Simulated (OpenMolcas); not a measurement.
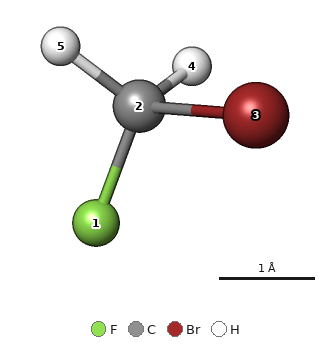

*The input geometry (ball-and-stick view, seen at a tilt; atoms are numbered from 1 in the order of the input).*

Bond lengths as drawn: Br–C 1.93 Å, C–F 1.35 Å and C–H 1.09 Å.

# Excited-state calculation of CH2BrF (part 1 of 4)

- system: CH2BrF, SMILES FCBr
- method: CASSCF/ANO-RCC-VDZ, DKH2 (OpenMolcas 26.06)

The geometry comes from this level: PBE0-D4/def2-TZVP.

### The input
```
>>> EXPORT MOLCAS_PRINT=2

&GATEWAY
 COORD
 5
 angstrom
 F        0.686900       1.170700       0.163000
 C        0.150000      -0.066700       0.076600
 Br      -1.544900      -0.012500      -0.855200
 H        0.807700      -0.713600      -0.500400
 H       -0.049700      -0.451500       1.074600
 BASIS
 ANO-RCC-MB
 GROUP
 NoSym

&SEWARD

&RASSCF
 FILEORB
 $CurrDir/step1.ScfOrb
 ALTER
 2
 1 19 25
 1 24 26
 SPIN
 1
 NACTEL
 4 0 0
 INACTIVE
 24
 RAS2
 4
 CIROOT
 3 3 1
 ORBLISTING
 Nothing
>>> COPY $Project.RunFile RUNFIL1
>>> COPY $Project.RasOrb INPORB

&GATEWAY
 COORD
 5
 angstrom
 F        0.686900       1.170700       0.163000
 C        0.150000      -0.066700       0.076600
 Br      -1.544900      -0.012500      -0.855200
 H        0.807700      -0.713600      -0.500400
 H       -0.049700      -0.451500       1.074600
 BASIS
 ANO-RCC-VDZ
 GROUP
 NoSym

&SEWARD
>>> COPY $Project.RunFile RUNFIL2

&EXPBAS

&RASSCF
 FILEORB
 $Project.ExpOrb
 SPIN
 1
 NACTEL
 4 0 0
 INACTIVE
 24
 RAS2
 4
 CIROOT
 3 3 1
 ORBLISTING
 Nothing
 ORBAPPEAR
 Compact
```

Run on 1 thread of Arm Neoverse V1, 24 GiB of memory available, shared host.

Command:
```bash
export MOLCAS_MEM=1860
pymolcas step2.input > step2.log
```

### Output
```
--- Start Module: gateway ---

                                              &GATEWAY

                       available to each process: 1.9 GB of memory, 1 thread

++    Symmetry information:
      ---------------------

                    Character Table for C1

                             E
                    a        1  x, y, xy, Rz, z, xz, Ry, yz, Rx, I
--

++    Basis set information:
      ----------------------

      Basis set label: F.ANO-RCC...2S1P.

      Electronic valence basis set:
      ------------------
      Associated Effective Charge   9.000000 au
      Associated Actual Charge      9.000000 au
      Nuclear Model: Point charge

      Shell  nPrim  nBasis  Cartesian Spherical Contaminant
         s      14       2        X
         p       9       1        X

      Basis set label: C.ANO-RCC...2S1P.

      Electronic valence basis set:
      ------------------
      Associated Effective Charge   6.000000 au
      Associated Actual Charge      6.000000 au
      Nuclear Model: Point charge

      Shell  nPrim  nBasis  Cartesian Spherical Contaminant
         s      14       2        X
         p       9       1        X

      Basis set label: BR.ANO-RCC...4S3P1D.

      Electronic valence basis set:
      ------------------
      Associated Effective Charge  35.000000 au
      Associated Actual Charge     35.000000 au
      Nuclear Model: Point charge

      Shell  nPrim  nBasis  Cartesian Spherical Contaminant
         s      20       4        X
         p      17       3        X
         d      11       1                 X

      Basis set label: H.ANO-RCC...1S.

      Electronic valence basis set:
      ------------------
      Associated Effective Charge   1.000000 au
      Associated Actual Charge      1.000000 au
      Nuclear Model: Point charge

      Shell  nPrim  nBasis  Cartesian Spherical Contaminant
         s       8       1        X
--

++    Molecular structure info:
      -------------------------

                    ************************************************
                    **** Cartesian Coordinates / bohr, angstrom ****
                    ************************************************

     Center  Label                x              y              z                     x              y              z
        1      F1               1.298053       2.212302       0.308025              0.686900       1.170700       0.163000
        2      C2               0.283459      -0.126045       0.144753              0.150000      -0.066700       0.076600
        3      BR3             -2.919438      -0.023622      -1.616094             -1.544900      -0.012500      -0.855200
        4      H4               1.526332      -1.348509      -0.945619              0.807700      -0.713600      -0.500400
        5      H5              -0.093919      -0.853211       2.030700             -0.049700      -0.451500       1.074600

                    ***************************************
                    *    InterNuclear Distances / bohr    *
                    ***************************************

               1 F1            2 C2            3 BR3           4 H4            5 H5
    1 F1       0.000000
    2 C2       2.554198        0.000000
    3 BR3      5.146729        3.656449        0.000000
    4 H4       3.781945        2.056225        4.687188        0.000000
    5 H5       3.781874        2.056205        4.687310        3.424764        0.000000

                    *******************************************
                    *    InterNuclear Distances / angstrom    *
                    *******************************************

               1 F1            2 C2            3 BR3           4 H4            5 H5
    1 F1       0.000000
    2 C2       1.351623        0.000000
    3 BR3      2.723532        1.934910        0.000000
    4 H4       2.001319        1.088107        2.480353        0.000000
    5 H5       2.001281        1.088097        2.480418        1.812307        0.000000

                    **************************************
                    *    Valence Bond Angles / degree    *
                    **************************************
                          Atom centers                 Phi
                      1 F1       2 C2       4 H4       109.76
                      1 F1       2 C2       5 H5       109.76
                      4 H4       2 C2       5 H5       112.77
--

            Nuclear Potential Energy            165.59995008 au

--- Stop Module: gateway /rc=_RC_ALL_IS_WELL_ ---

--- Start Module: seward ---

                                              &SEWARD

                       available to each process: 1.9 GB of memory, 1 thread

               SEWARD will generate:
                  Multipole Moment integrals up to order  2
                  Kinetic Energy integrals
                  Nuclear Attraction integrals (point charge)
                  One-Electron Hamiltonian integrals
                  Velocity integrals
                  Relativistic Douglas-Kroll-Hess integrals:
                    - Parametrization         : EXP
                    - DKH order of Hamiltonian: 2
                    - DKH order of Properties : 0
                         - multipole moment operators
                         - electric potential operators
                         - contact operators
                  Orbital angular momentum around ( -1.7948   0.3255  -1.0619 )
                  Velocity quadrupole around ( -1.7948   0.3255  -1.0619 )
                  Atomic mean-field integrals
                  Two-Electron Repulsion integrals

                   Integrals are discarded if absolute value <: 1.00E-14
                   Integral cutoff threshold is set to       <: 1.00E-16

            Nuclear Potential Energy            165.59995008 au

      Basis set specifications :
      Symmetry species         a
      Basis functions           30

--- Stop Module: seward /rc=_RC_ALL_IS_WELL_ ---
--- Module seward spent 2 seconds ---

--- Start Module: rasscf ---

                                              &RASSCF

                       available to each process: 1.9 GB of memory, 1 thread

      Header of the ONEINT file:
      --------------------------

      OrdInt status: non-squared

      Cartesian coordinates in angstrom:
      -----------------------------------------------------
      No.  Label        X            Y            Z
      -----------------------------------------------------
       1   F1         0.68690000   1.17070000   0.16300000
       2   C2         0.15000000  -0.06670000   0.07660000
       3   BR3       -1.54490000  -0.01250000  -0.85520000
       4   H4         0.80770000  -0.71360000  -0.50040000
       5   H5        -0.04970000  -0.45150000   1.07460000
      -----------------------------------------------------
      Nuclear repulsion energy =  165.59995008

++    Wave function specifications:
      -----------------------------

      Number of closed shell electrons          48
      Number of electrons in active shells       4
      Max number of holes in RAS1 space          0
      Max nr of electrons in RAS3 space          0
      Number of inactive orbitals               24
      Number of active orbitals                  4
      Number of secondary orbitals               2
      Spin quantum number                      0.0
      State symmetry                             1
--

++    Orbital specifications:
      -----------------------

      Symmetry species                           1
                                                 a
      Frozen orbitals                            0
      Inactive orbitals                         24
      Active orbitals                            4
      RAS1 orbitals                              0
      RAS2 orbitals                              4
      RAS3 orbitals                              0
      Secondary orbitals                         2
      Deleted orbitals                           0
      Number of basis functions                 30
--

++    CI expansion specifications:
      ----------------------------

      Number of CSFs                            20
      Number of spin combinations               21
      Number of determinants                    36
      Number of root(s) required                 3
      Root chosen for geometry opt.              3
      CI roots used                              1     2     3
      weights                                0.333 0.333 0.333
      highest root included in the CI            3
      max. size of the explicit Hamiltonian     20
--

++    Optimization specifications:
      ----------------------------

      RASSCF algorithm: Conventional
      Maximum number of macro iterations       200
      Maximum number of SX iterations          100
      Threshold for RASSCF energy            1.000E-08
      Threshold for max MO rotation          1.000E-01
      Threshold for max BLB element          1.000E-04
      Level shift parameter                  5.000E-01
      Make Quasi-Newton update
--

      The MO-coefficients are taken from the file:
      step1.ScfOrb
      Title: SCF orbitals

      Total molecular charge    0.00

      Molecular orbitals exchanged:
        In symmetry  1 :  19  25
        In symmetry  1 :  24  26

      ************************************************************************************************************************
      *                                            Wave function control section                                             *
      ************************************************************************************************************************

                                         RASSCF iterations: Energy and convergence statistics
                                         ----------------------------------------------------

          iter iter root      energy       change     param      element    value   shift minimum  type update hh:mm:ss
 Nr of preliminary CI iterations:   1
      Total energies have been shifted. Add                -2000.00 au
        1   1   14    0  -742.43476570    0.00E+00   4.36E-01*  20  30 1  3.27E-02*  0.23   0.00    SX    NO    0:00:00
        2   1   11    0  -742.44569127   -1.09E-02* -2.64E-01*  22  26 1  2.00E-02*  0.24   0.00    SX    NO    0:00:00
        3   1   17    0  -742.45375679   -8.07E-03* -1.56E-01*  22  26 1  2.05E-02*  0.25   0.00    SX    NO    0:00:00
        4   1   24    0  -742.46033938   -6.58E-03* -1.07E-01*  22  26 1  1.88E-02*  0.26   0.00    SX    NO    0:00:00
        5   1   16    0  -742.46574606   -5.41E-03* -3.70E-01*  22  28 1 -1.79E-02*  0.28   2.50    QN   YES    0:00:00
        6   1   20    0  -742.47315169   -7.41E-03* -1.01E-01*  22  26 1 -2.30E-02*  0.30   0.73    QN   YES    0:00:00
        7   1   18    0  -742.47513816   -1.99E-03* -3.22E-02   18  26 1 -1.29E-02*  0.31   0.83    QN   YES    0:00:00
        8   1   21    0  -742.47515308   -1.49E-05* -2.38E-02   18  26 1 -1.37E-02*  0.31   0.58    SX   YES    0:00:00
        9   1   16    0  -742.47680954   -1.66E-03* -6.88E-02   19  26 1 -6.79E-03*  0.31   2.38    QN   YES    0:00:00
       10   1   16    0  -742.47871991   -1.91E-03*  5.46E-02   19  26 1 -5.32E-03*  0.30   1.48    QN   YES    0:00:00
       11   1   15    0  -742.47957786   -8.58E-04* -7.01E-02   18  26 1  7.21E-03*  0.31   2.03    QN   YES    0:00:00
       12   1   15    0  -742.48048542   -9.08E-04* -7.39E-02   18  26 1  7.53E-03*  0.31   2.43    LS   YES    0:00:00
       13   1   16    0  -742.48090289   -4.17E-04* -4.63E-02   18  26 1  7.75E-03*  0.31   1.47    QN   YES    0:00:00
       14   1   15    0  -742.48145685   -5.54E-04* -5.65E-02   22  27 1  4.83E-03*  0.31   2.50    LS   YES    0:00:00
       15   1   15    0  -742.48189533   -4.38E-04* -8.62E-02   22  27 1  5.25E-03*  0.32   2.23    QN   YES    0:00:00
       16   1   15    0  -742.48244556   -5.50E-04* -1.53E-01*  19  28 1 -4.73E-03*  0.32   2.50    QN   YES    0:00:00
       17   1   16    0  -742.48321751   -7.72E-04* -1.75E-01*  19  28 1 -8.29E-03*  0.32   1.56    QN   YES    0:00:00
       18   1   12    0  -742.48410524   -8.88E-04*  2.37E-01*  19  28 1 -1.27E-02*  0.32   1.51    QN   YES    0:00:00
       19   1   25    0  -742.49034857   -6.24E-03*  7.03E-02   17  25 1  4.83E-02*  0.36   1.53    SX   YES    0:00:00
       20   1   20    0  -742.50887270   -1.85E-02*  1.98E-01*  17  25 1  3.57E-02*  0.37   2.17    QN   YES    0:00:00
       21   1   10    0  -742.52492162   -1.60E-02* -1.74E-01*  21  27 1 -1.33E-02*  0.33   1.16    QN   YES    0:00:00
       22   1   10    0  -742.52399632    9.25E-04* -5.61E-02   22  28 1  1.56E-02*  0.32   0.45    LS   YES    0:00:00
       23   1   18    0  -742.52631411   -2.32E-03*  4.15E-02   22  28 1  1.16E-02*  0.32   1.72    SX   YES    0:00:00
       24   1   14    0  -742.52838957   -2.08E-03*  5.27E-02   19  25 1  9.27E-03*  0.32   2.50    LS   YES    0:00:00
       25   1    9    0  -742.52982155   -1.43E-03* -1.14E-01*  19  28 1 -1.00E-02*  0.31   1.57    QN   YES    0:00:00
       26   1    9    0  -742.53129299   -1.47E-03*  7.27E-02   19  28 1 -1.02E-02*  0.31   1.34    QN   YES    0:00:00
       27   1    9    0  -742.53200926   -7.16E-04*  6.35E-02   19  28 1 -9.11E-03*  0.30   2.03    LS   YES    0:00:00
       28   1    9    0  -742.53224989   -2.41E-04* -3.44E-02   20  30 1 -8.55E-03*  0.29   1.18    QN   YES    0:00:00
       29   1    9    0  -742.53212054    1.29E-04* -1.39E-02   19  28 1 -9.60E-03*  0.29   0.26    SX   YES    0:00:00
       30   1    9    0  -742.53290056   -7.80E-04* -1.94E-02   19  28 1 -5.78E-03*  0.28   2.50    LS   YES    0:00:00
       31   1    9    0  -742.53335624   -4.56E-04*  6.55E-02   21  29 1 -3.68E-03*  0.28   1.12    QN   YES    0:00:00
       32   1    8    0  -742.53376223   -4.06E-04*  5.71E-02   21  27 1  2.16E-03*  0.28   2.01    LS   YES    0:00:00
       33   1    8    0  -742.53389726   -1.35E-04*  1.88E-02   19  28 1 -2.09E-03*  0.28   1.14    QN   YES    0:00:00
       34   1    8    0  -742.53400663   -1.09E-04* -2.62E-02   19  28 1 -1.91E-03*  0.28   2.10    QN   YES    0:00:00
       35   1    8    0  -742.53411962   -1.13E-04* -2.43E-02   19  28 1 -1.15E-03*  0.28   1.81    QN   YES    0:00:00
       36   1    8    0  -742.53419217   -7.26E-05* -1.44E-02   22  28 1 -1.49E-03*  0.28   1.62    LS   YES    0:00:00
       37   1    8    0  -742.53420459   -1.24E-05* -5.34E-03   22  28 1 -1.84E-03*  0.28   1.04    QN   YES    0:00:00
       38   1    8    0  -742.53422148   -1.69E-05* -4.73E-03   22  28 1 -1.10E-03*  0.28   1.90    LS   YES    0:00:00
       39   1    7    0  -742.53422642   -4.93E-06* -5.64E-03   22  28 1 -4.45E-04*  0.28   1.03    QN   YES    0:00:00
       40   1    7    0  -742.53423031   -3.90E-06*  1.04E-03   19  27 1  4.19E-04*  0.28   1.01    QN   YES    0:00:00
       41   1    7    0  -742.53423125   -9.34E-07*  6.94E-04   19  27 1  1.54E-04*  0.28   1.67    LS   YES    0:00:00
       42   1    6    0  -742.53423143   -1.81E-07* -3.36E-04   19  28 1 -1.45E-04*  0.28   1.01    QN   YES    0:00:00
       43   1    6    0  -742.53423148   -5.74E-08*  1.74E-04   19  28 1 -4.09E-05   0.28   1.36    QN   YES    0:00:00
       44   1    5    0  -742.53423150   -1.54E-08*  3.03E-04   24  25 1  1.92E-05   0.28   1.52    QN   YES    0:00:00
       45   1    5    0  -742.53423151   -1.31E-08*  2.81E-03   19  28 1  3.45E-05   0.28   2.50    QN   YES    0:00:00
       46   1    7    0  -742.53423165   -1.34E-07*  3.75E-02   19  28 1  1.91E-04*  0.28   2.50    QN   YES    0:00:00
       47   1    8    0  -742.53422941    2.23E-06* -3.90E-03   19  28 1  2.56E-03*  0.28   0.20    SX   YES    0:00:00
       48   1    8    0  -742.53425795   -2.85E-05* -1.14E-01*  19  28 1  1.49E-03*  0.28   2.50    QN   YES    0:00:00
       49   1    8    0  -742.53476965   -5.12E-04* -1.26E-01*  24  25 1  3.59E-03*  0.28   2.50    LS   YES    0:00:00
       50   1   10    0  -742.53612159   -1.35E-03* -1.34E-01*  19  28 1 -8.17E-03*  0.29   2.50    LS   YES    0:00:00
       51   1   19    0  -742.53896124   -2.84E-03*  1.76E-01*  19  28 1 -1.46E-02*  0.29   2.50    QN   YES    0:00:00
       52   1    8    0  -742.53550843    3.45E-03*  1.32E-01*  23  30 1 -1.09E-02*  0.29  -0.50    LS   YES    0:00:00
       53   1   10    0  -742.53781717   -2.31E-03*  1.39E-01*  19  28 1 -1.23E-02*  0.29   2.50    LS   YES    0:00:00
       54   1   16    0  -742.54208245   -4.27E-03*  2.02E-01*  19  28 1 -2.04E-02*  0.29   2.50    QN   YES    0:00:00
       55   1   10    0  -742.53654700    5.54E-03*  1.46E-01*  23  30 1 -1.44E-02*  0.30  -0.50    LS   YES    0:00:00
       56   1   18    0  -742.54010423   -3.56E-03*  1.48E-01*  19  28 1 -1.70E-02*  0.29   2.50    LS   YES    0:00:00
       57   1   24    0  -742.54591565   -5.81E-03*  2.27E-01*  19  28 1 -2.68E-02*  0.28   2.50    QN   YES    0:00:00
       58   1   10    0  -742.53774268    8.17E-03*  1.57E-01*  23  30 1 -1.79E-02*  0.30  -0.50    LS   YES    0:00:00
       59   1   16    0  -742.54278086   -5.04E-03*  1.55E-01*  19  28 1 -2.25E-02*  0.29   2.50    LS   YES    0:00:00
       60   1   42    0  -742.55011301   -7.33E-03*  2.65E-01*  19  28 1 -3.24E-02*  0.28   2.50    QN   YES    0:00:00
       61   1   15    0  -742.53886550    1.12E-02*  1.75E-01*  23  30 1 -2.16E-02*  0.30  -0.50    LS   YES    0:00:00
       62   1   34    0  -742.54550493   -6.64E-03*  1.67E-01*  19  28 1 -2.74E-02*  0.28   2.50    LS   YES    0:00:00
       63   1   40    0  -742.55410786   -8.60E-03* -2.10E-01*  19  28 1 -3.67E-02*  0.27   2.50    QN   YES    0:00:00
       64   1   10    0  -742.53990355    1.42E-02*  2.65E-01*  19  28 1 -3.34E-02*  0.30  -0.50    QN   YES    0:00:00
       65   1   11    0  -742.55190977   -1.20E-02*  1.96E-01*  19  28 1 -2.90E-02*  0.27   1.13    QN   YES    0:00:00
       66   1   26    0  -742.54333963    8.57E-03*  2.78E-01*  24  25 1  2.09E-02*  0.29  -0.50    QN   YES    0:00:00
       67   1   52    0  -742.54940103   -6.06E-03*  1.89E-01*  19  28 1 -3.84E-02*  0.26   0.95    QN   YES    0:00:00
       68   1   62    0  -742.54212673    7.27E-03*  4.15E-01*  19  28 1 -3.57E-02*  0.28  -0.50    QN   YES    0:00:00
       69   1   20    0  -742.55709505   -1.50E-02*  2.40E-01*  23  30 1 -5.55E-02*  0.25   1.32    QN   YES    0:00:00
       70   1   20    0  -742.56164789   -4.55E-03* -2.65E-02   23  30 1 -7.74E-02*  0.24   1.04    QN   YES    0:00:00
       71   1   20    0  -742.56700427   -5.36E-03* -9.55E-02   23  30 1 -6.59E-02*  0.23   2.50    QN   YES    0:00:00
       72   1   13    0  -742.57818773   -1.12E-02* -8.56E-02   23  30 1 -4.56E-02*  0.23   2.25    LS   YES    0:00:00
       73   1    9    0  -742.58297995   -4.79E-03*  5.35E-02   23  30 1 -2.78E-02*  0.23   1.46    QN   YES    0:00:00
```

Cost: the OpenMolcas run behind this (5 atoms in its input) took 12 s (wall time) on one thread of Arm Neoverse V1. The machine was shared with other jobs, which can slow a run.
